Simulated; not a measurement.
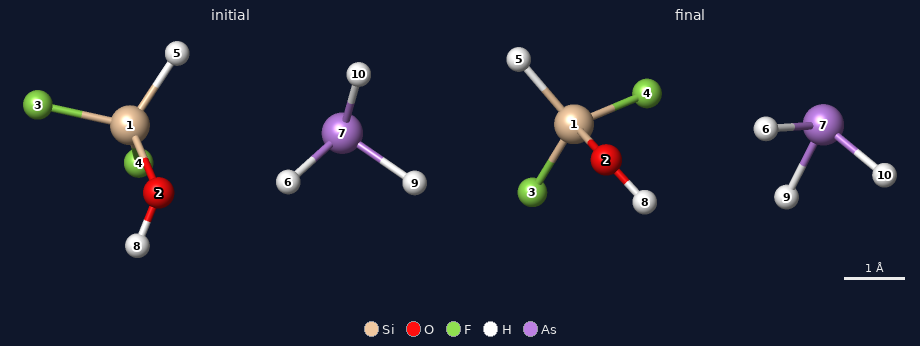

The structure of SiAsH$_{5}$OF$_{2}$ before (left) and after (right) a relaxation, at one scale.

The picture is a ball-and-stick view, seen at a tilt.

The run was meant to prepare an end point of a later path (reaction) calculation, from a guessed geometry; whether the relaxed structure still is that end point isn't judged here.

All numbers below come from an electronic-structure code, RKS CAM-B3LYP-D4/def2-SVP.

Input file:
```yaml
crystal:
  periodic: [false, false, false]
  atoms:
    - { symbol: Si, position_ang: [-0.775903, 1.25655, -0.475556] }
    - { symbol: O, position_ang: [0.854201, 1.34451, 0.01244] }
    - { symbol: F, position_ang: [-1.225364, 2.636233, -1.158979] }
    - { symbol: F, position_ang: [-1.70867, 1.080703, 0.816523] }
    - { symbol: H, position_ang: [-0.931769, 0.157525, -1.425646] }
    - { symbol: H, position_ang: [0.905624, -0.859735, 0.576984] }
    - { symbol: As, position_ang: [0.072648, -2.113218, 0.486823] }
    - { symbol: H, position_ang: [1.051898, 1.942291, 0.747316] }
    - { symbol: H, position_ang: [1.074897, -2.943518, 1.273034] }
    - { symbol: H, position_ang: [0.682339, -2.501241, -0.852738] }
basis:
  gaussian: { orbitals: def2-SVP }
hamiltonian:
  xc: cam_b3lyp
  dispersion: d4
relax:
  f_tol: 0.03
  max_steps: 50
```

Launched with:
```bash
dft run input.yaml --threads 4 --pin off --max-ram 5120MiB --backend cpu --events-out ev --progress --plain --runs-dir out
```

Q: What changed between the two?

A: The relaxation stopped without meeting its thresholds, so the last structure isn't shown to be converged. It used up its limit of 50 steps. H10 moves most after the best rigid fit: 2.04 Å. Largest moves by element: H 2.04 Å, F 1.92 Å, O 0.64 Å, As 0.45 Å, Si 0.27 Å. Near-neighbour distances that change, for instance: Si1–O2 1.704 → 1.627 Å, H6–As7 1.508 → 1.523 Å, Si1–F4 1.603 → 1.618 Å, Si1–F3 1.604 → 1.612 Å. Bond angles that change, for instance: Si1–O2–H8 116.4° → 120.7°. The energy falls by 0.218 eV in 45 accepted moves (49 points after the start). Largest force component: 1.9 eV/Å at the start, 0.21 eV/Å at the end. The line search rejected the trial steps at points 3, 7, 10, 26 of the run, counted from 0. The forces were under the threshold at step 9 (counted from 0), but the run went on from there. The run took 2.8 min on 4 threads of Arm Neoverse N1 (shared host), peak memory 0.35 GiB.

Limits of the set-up: the start holds two separate molecules, 2.3 Å apart at their closest, whose relative position is a soft coordinate.
